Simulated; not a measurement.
**A ladder of methods for PHF2 (difluorophosphine)**

The species is PHF2 (4 atoms), meant as a singlet with charge 0. As SMILES, `FPF`. The coordinates come from a GFN2-xTB relaxation.

```xyz
4

F     1.2007    0.6039   -0.2440
P    -0.0208   -0.4330   -0.4600
F    -1.1772    0.6655   -0.1956
H    -0.0027   -0.8363    0.8997
```

Quantity: the vertical ionisation energy (to the doublet cation), in eV. The values are calculated.

| level | kind | program | value (eV) | less FCI/STO-3G | CPU time (all runs) |
| --- | --- | --- | --- | --- | --- |
| BLYP/STO-3G | GGA | unnamed code | 6.80 | -0.01 | 2.9 s |
| r2SCAN/STO-3G | meta-GGA | unnamed code | 7.28 | +0.47 | 7.1 s |
| BHLYP/STO-3G | global hybrid | unnamed code | 8.01 | +1.20 | 2.8 s |
| CAM-B3LYP/STO-3G | range-separated hybrid | unnamed code | 7.62 | +0.81 | 3.4 s |
| RPA@PBE/STO-3G | RPA | unnamed code | 6.05 | -0.76 | 4.3 s |
| MP2/STO-3G | perturbation theory | unnamed code | 7.26 | +0.45 | 0.36 s |
| BCCD(T)/STO-3G | coupled cluster or CI | unnamed code | 6.88 | +0.07 | 0.77 s |
| CCSD(T)/STO-3G | coupled cluster or CI | unnamed code | 6.89 | +0.08 | 0.59 s |
| FCI/STO-3G | exact in the basis | unnamed code | 6.81 | 0.00 | 2.3 s |

FCI/STO-3G is exact within its basis and frozen core, so for wave-function methods in that basis the difference is their error; functionals converge differently with the basis, so for them it is only a difference. The values span 6.05 to 8.01 eV. All rows use very small basis sets, so none should be taken for the real molecule's value. In so small a basis fixed costs decide the times, and correlated methods can beat functionals. CPU times are rough (shared hosts).

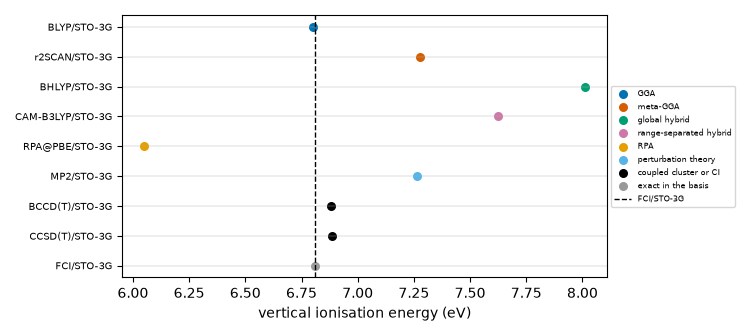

The values of the table, level by level.

Hardware for the timed runs behind this: one thread of Arm Neoverse V1. The machines were shared with other jobs. The program was a development build.
